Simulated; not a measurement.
H6OSi2 (SMILES O[SiH2][SiH3])

The calculation's input:

```
basis:
  gaussian: {orbitals: def2-TZVPD}
crystal:
  periodic: [false, false, false]
  atoms:
    - symbol: O
      position_ang: [-1.071168, 1.871601, -1.315657]
    - symbol: Si
      position_ang: [-0.213285, 0.489413, -1.773084]
    - symbol: Si
      position_ang: [-0.069796, -1.055421, 0.004840]
    - symbol: H
      position_ang: [-0.729759, 2.313772, -0.518933]
    - symbol: H
      position_ang: [-0.981112, -0.096179, -2.921550]
    - symbol: H
      position_ang: [1.185351, 0.810855, -2.249832]
    - symbol: H
      position_ang: [-1.440320, -1.495855, 0.446678]
    - symbol: H
      position_ang: [0.615175, -0.414367, 1.186202]
    - symbol: H
      position_ang: [0.725515, -2.270837, -0.397161]
hamiltonian: {xc: pbe0}
output: {forces: true, orbitals: {seedname: orbitals}}
```

Run with:

```sh
dft run input.yaml --threads 1 --pin off --max-ram 2610MiB --events-out events.jsonl --progress --plain --runs-dir runs
```

Geometry: PBE-D3(BJ)/def2-SVP.

All numbers below come from isolated molecule in a Gaussian basis; Kohn-Sham density functional theory, functional PBE0.

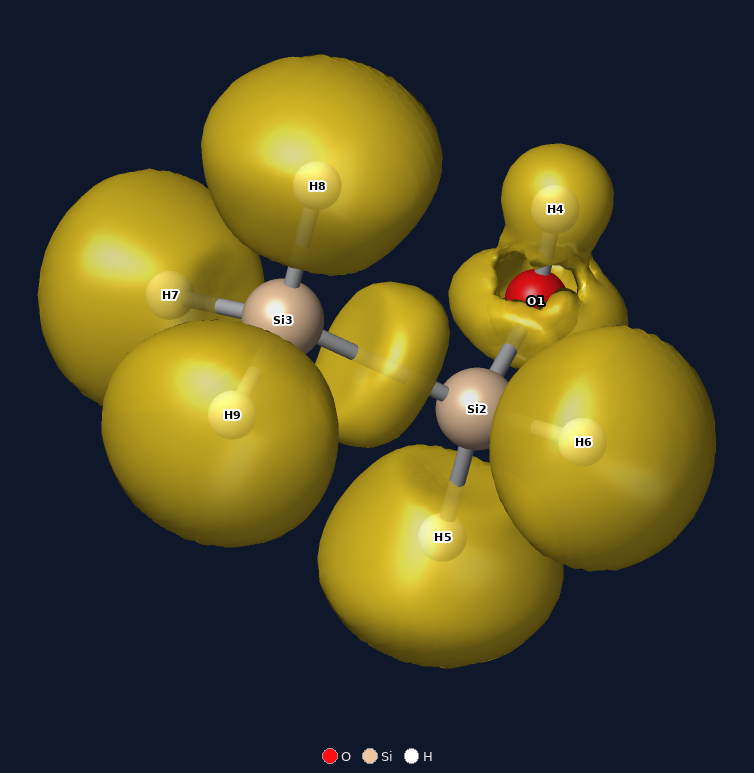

Figure 1. Isosurface of the ELF at 0.8 (yellow), seen at a tilt. Only the valence region is drawn (cores and ρ < 0.01 e/Å³ removed).

### Identify the bonds, lone pairs and shells in this picture.

The ELF exceeds this value in one region between bonded Si–Si atoms (shared pairs), five regions around hydrogen nuclei and one joined region spread over several atoms (H, O), in which their bonds and any lone pairs are merged. Along the contacts the grid gives the following. Si–O (1.69 Å): the ELF peaks at about 0.85 between the atoms: a shared but strongly polarised pair. Si–Si (2.36 Å): the ELF peaks at about 1 between the atoms: localised, covalent bonding.

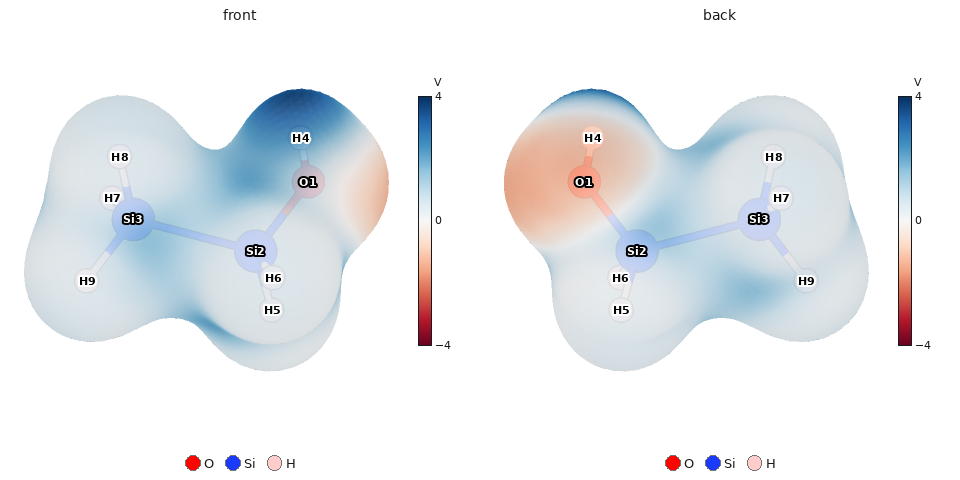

Figure 2. The molecular electrostatic potential painted on the density surface at 0.004 e/bohr³, seen from the front and from behind; red is negative and blue positive.

### Where is the surface potential most negative and most positive?

The most negative region (about −1.4 V) lies over O1, the most positive (about +3.7 V) over H4. O1 is a likely acceptor of a hydrogen bond.

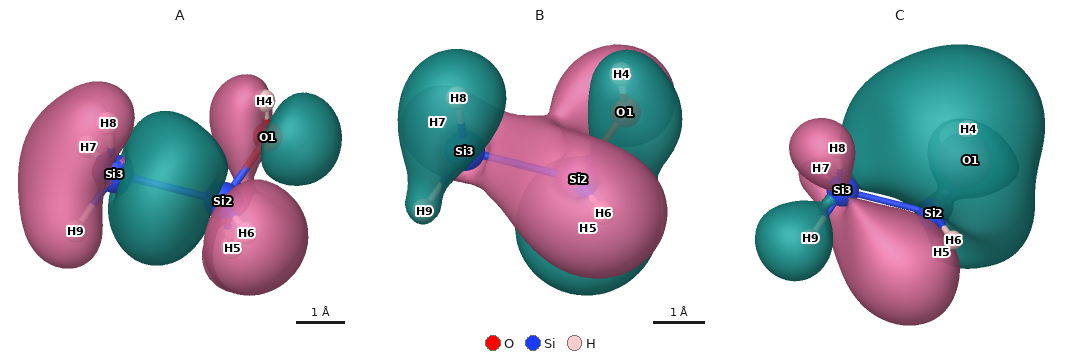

Figure 3. Three frontier orbitals at ±0.05 Å⁻³ᐟ² (teal and pink are the two phases), in no order.

### Order the three orbitals by energy and name them.

B is the HOMO−1 (−9.16 eV). It lies mainly on Si2 (about 25 %), O1 (about 25 %), H5 (about 20 %), H6 (about 15 %) and Si3 (about 5 %). A is the HOMO (−7.94 eV). It lies mainly on Si3 (about 30 %), Si2 (about 30 %), O1 (about 20 %) and H6 (about 10 %). C is the LUMO (−0.75 eV). Its weight (Hirshfeld) is mainly on Si2 (about 35 %), Si3 (about 20 %), H4 (about 20 %) and O1 (about 10 %).

### What is the HOMO–LUMO gap?

7.19 eV between the orbital energies.

Cost: the run behind this (9 atoms in its input) needed 19 s of wall time on one thread of AMD EPYC (Zen 3). The host was shared, and the program was a development build.
